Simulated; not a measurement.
```xyz
6
charge -1, multiplicity 1
N    -0.6009   -0.1504   -1.1471
B     0.4360   -0.4845   -0.3099
S     0.6421    0.2939    1.4629
H    -1.2083    0.4309   -0.5697
H     1.3721   -1.1860   -0.5285
H    -0.3224    1.1699    1.5947
```

Geometry: a frame of the PBE0-D4/def2-SVPD trajectory.

What structure does this define?

Formula BH3NS(-). As SMILES it reads `[NH-]BS`. It has no ring. Among its groups: B–H bond. Coordination: 1 N bent; 1 B trigonal planar; 1 S bent.

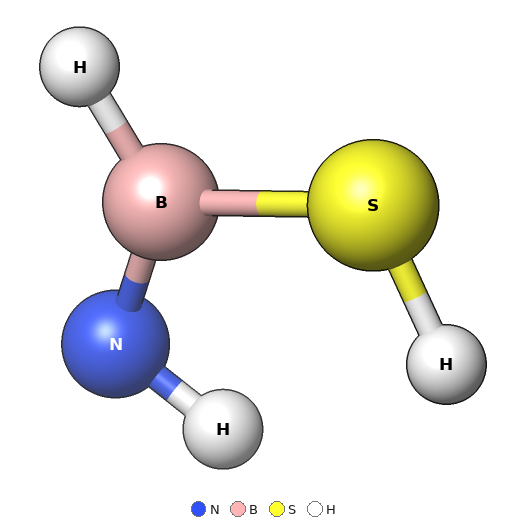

The picture comes from a calculation with the program.

The run behind this (6 atoms in its input) took 7.5 s of wall time on 2 threads of Arm Neoverse V2. The host was shared with other jobs. The program was a development build.
